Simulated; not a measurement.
C2H9GeN (SMILES CN[CH2][GeH3])

Input

```
crystal:
  periodic: [false, false, false]
  atoms:
    - { symbol: C, position_ang: [-0.8916, 1.6523, -0.615] }
    - { symbol: "N", position_ang: [-0.7591, 0.2614, -0.3944] }
    - { symbol: C, position_ang: [-1.8049, -0.15818, 0.48995] }
    - { symbol: Ge, position_ang: [-1.64429, -2.03942, 1.00622] }
    - { symbol: H, position_ang: [-0.1823, 2.0642, -1.3683] }
    - { symbol: H, position_ang: [-0.8632, 2.2841, 0.3237] }
    - { symbol: H, position_ang: [-1.92, 1.8739, -1.0576] }
    - { symbol: H, position_ang: [-0.91029, -0.21681, -1.26916] }
    - { symbol: H, position_ang: [-1.82917, 0.41224, 1.44514] }
    - { symbol: H, position_ang: [-2.8499, -0.0275, 0.03071] }
    - { symbol: H, position_ang: [-0.24299, -2.2701, 1.59923] }
    - { symbol: H, position_ang: [-1.70671, -2.88396, -0.35409] }
    - { symbol: H, position_ang: [-2.70616, -2.46519, 1.86784] }
basis:
  gaussian: { orbitals: def2-SVP }
hamiltonian:
  xc: b3lyp
  dispersion: d4
relax:
  f_tol: 0.015
  max_steps: 40
output:
  orbitals: {}
```

Run with:

```sh
dft run input.yaml --threads 2 --pin off --max-ram 3072MiB --backend cpu --events-out ev --progress --plain --runs-dir out
```

The fields are those of the run's last geometry, not of the input's.

These are results of RKS B3LYP-D4/def2-SVP, not measurements.

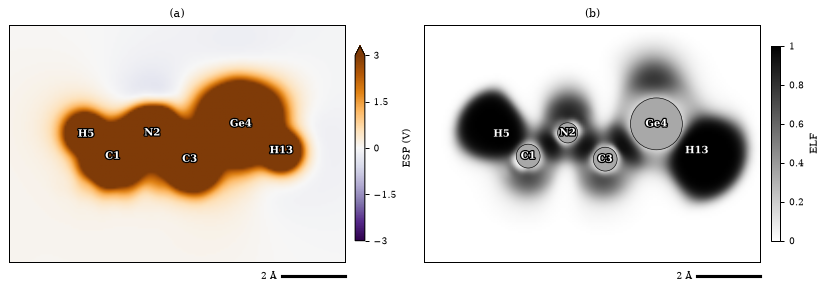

Figure 1. (a) molecular electrostatic potential; (b) electron localisation function on the plane of atoms C1, N2 and C3. Grey discs cover the atomic cores in the ELF map.

Q: What does the map show?

A:
- The plane passes through C, N, Ge and H nuclei.
- C–N (1.45 Å): the ELF peaks at about 0.95 between the atoms; a shared electron pair.
- C–Ge (1.98 Å): the ELF peaks at about 0.95 in the valence shell of C, 0.7 Å from its nucleus, and is about 0.70 at the midpoint.
- C–H (1.10 Å): the ELF climbs to about 1 towards the hydrogen, as it does in any bond to H; a covalent bond by its length.
- Ge–H (1.55 Å): the ELF climbs to about 1 towards the hydrogen.
- In this plane, outside the dense part of the molecule, the potential is most negative (−0.4 V) near H8, which lies off the plane.

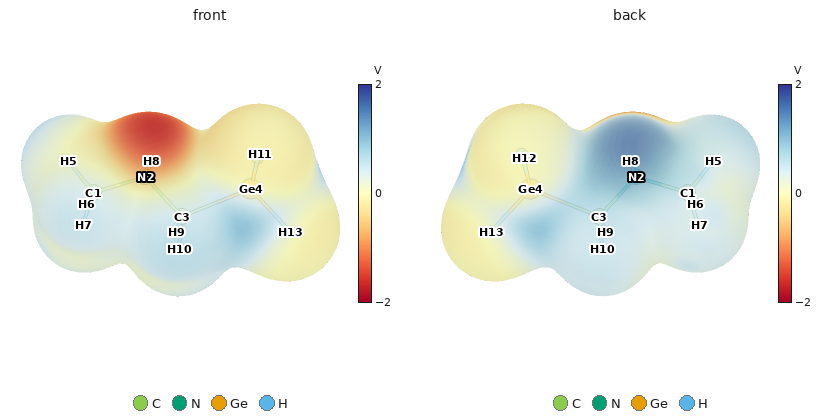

Figure 2. The molecular electrostatic potential painted on the density surface at 0.002 e/bohr³, seen from the front and from behind; the colour scale runs from red (negative) to blue (positive).

Q: Describe the electrostatic potential map.

A: The most negative region (about −1.6 V, or −37 kcal/mol for a unit charge) lies over N2, the most positive (about +1.3 V, or +30 kcal/mol for a unit charge) over H8. N2 is a likely acceptor of a hydrogen bond.

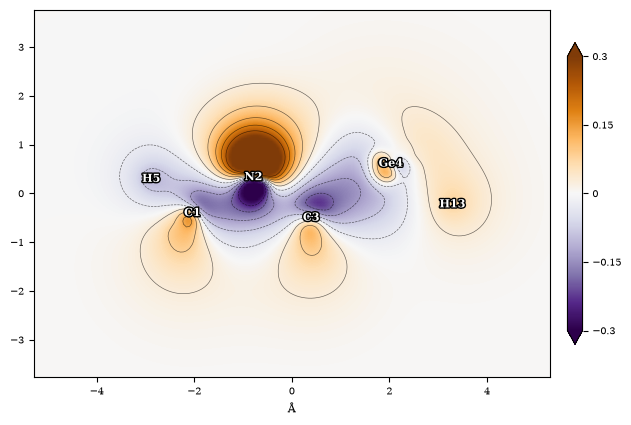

Figure 3. The HOMO on the plane of atoms N2, C1 and H5 (values in Å⁻³ᐟ²; the overall sign is arbitrary).

Q: Where does this orbital lie, and at what energy?

A: By Hirshfeld shares it lies mainly on N2 (about 60 %), C3 (about 10 %), C1 (about 10 %) and H10 (about 5 %). Its energy is −6.05 eV.

The B3LYP-D4/def2-SVP relaxation behind this (13 atoms in its input) took 42 s (wall time) on 2 threads of Intel Xeon Platinum 8259CL (Skylake/Cascade Lake), with a peak memory of 0.32 GiB. The host was shared, and the program was a development build.
